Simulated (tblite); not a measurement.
**Energy and gradient calculation, with input and output: CH$_{5}$ClSn (charge +1)**

- system: CH$_{5}$ClSn, charge +1, multiplicity 2
- method: GFN1-xTB, U-SCC (tblite 0.8.0)

The geometry is that of the parent species in another charge or spin state. The geometry comes from this level: PBE0-D4/def2-TZVP.

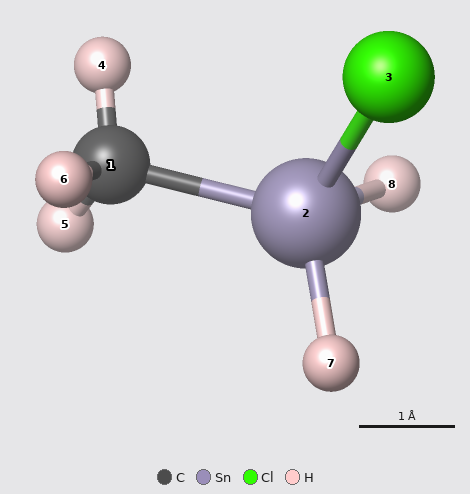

Figure 1. The structure (ball-and-stick view, seen at a tilt; atoms are numbered from 1 in the order of the input). Sticks mark near contacts.

## The input (job.py)
```python
import json
import numpy as np
from ase import Atoms
from ase.units import Bohr
from tblite.ase import TBLite
from ase.units import kJ, mol as mol_
from ase.units import Debye

mol = Atoms(["C", "Sn", "Cl", "H", "H", "H", "H", "H"], positions=Bohr * np.array([
    [-1.664849, 1.396886, -0.412149],
    [1.093773, -1.412381, 0.393819],
    [5.013065, 0.534604, -0.269664],
    [-1.434869, 2.035991, -2.355544],
    [-3.558732, 0.622476, -0.165351],
    [-1.405578, 2.990870, 0.864739],
    [1.111915, -2.361024, 3.473128],
    [1.019318, -3.915513, -1.634046],
]))
start = mol.get_positions()

mol.calc = TBLite(
    method="GFN1-xTB",
    charge=1,
    multiplicity=2,
    accuracy=0.1,
    spin_polarization=1.0,
)
print(f"Potential energy: {mol.get_potential_energy() / (kJ / mol_):.6f} kJ/mol")
print(f"Dipole: {np.linalg.norm(mol.get_dipole_moment()) / Debye:.4f} D")
print("Charges:", np.round(mol.get_charges(), 4))
print("Forces (eV/angstrom):")
for a, F in zip(mol, mol.get_forces()):
    print(f"{a.symbol:<2} {F[0]:11.6f} {F[1]:11.6f} {F[2]:11.6f}")
json.dump(dict(energy=mol.get_potential_energy(), forces=mol.get_forces().tolist(), dipole=mol.get_dipole_moment().tolist(), charges=mol.get_charges().tolist(),
               symbols=mol.get_chemical_symbols(), start=start.tolist(), final=mol.positions.tolist()), open("results.json", "w"))
```

Machine: 1 thread of Intel Xeon @ 2.70GHz, 189 GiB of memory available, shared host.

Run as:
```bash
python job.py
```

## Log
```
------------------------------------------------------------
  cycle        total energy    energy error   density error
------------------------------------------------------------
      1     -10.93756058788  -1.1001254E+01   3.3028292E-01
      2     -10.95822204339  -2.0661456E-02   1.8584825E-01
      3     -10.98373519793  -2.5513155E-02   1.7027157E-01
      4     -11.01513204658  -3.1396849E-02   3.9830593E-02
      5     -11.01776270943  -2.6306629E-03   9.9828007E-03
      6     -11.01743781886   3.2489058E-04   1.4112489E-02
      7     -11.01780347718  -3.6565832E-04   2.1496580E-03
      8     -11.01780691928  -3.4421049E-06   1.6278981E-03
      9     -11.01780376138   3.1578995E-06   1.9262644E-03
     10     -11.01781066470  -6.9033169E-06   1.3127770E-04
     11     -11.01781067468  -9.9747268E-09   5.4794015E-05
     12     -11.01781067931  -4.6318434E-09   2.1575593E-05
     13     -11.01781068020  -8.8954621E-10   9.3930552E-07
------------------------------------------------------------

 total:                                   0.008 sec
Potential energy: -28927.257961 kJ/mol
Dipole: 1.7814 D
Charges: [-0.0176  0.2372  0.2347  0.0964  0.1038  0.0965  0.1245  0.1245]
Forces (eV/angstrom):
C    -1.054281    1.249686   -0.361310
Sn    0.812284   -1.223625    0.357599
Cl   -0.218275   -0.049036    0.019019
H     0.107894   -0.185431    0.154095
H     0.343420   -0.197334    0.055529
H     0.108608   -0.242069   -0.030069
H    -0.053986    0.256095   -0.319079
H    -0.045664    0.391714    0.124216
```

## Results in brief

| quantity | value |
| --- | --- |
| outcome | converged |
| total energy | −11.017811 hartree |
| largest force | 1.674 eV/Å |
| peak memory | 0.067 GiB |

Time and hardware: the tblite run behind this (8 atoms in its input) took 0.21 s of wall time on one thread of Intel Xeon at 2.7 GHz. The machine was shared with other jobs, which can slow a run.
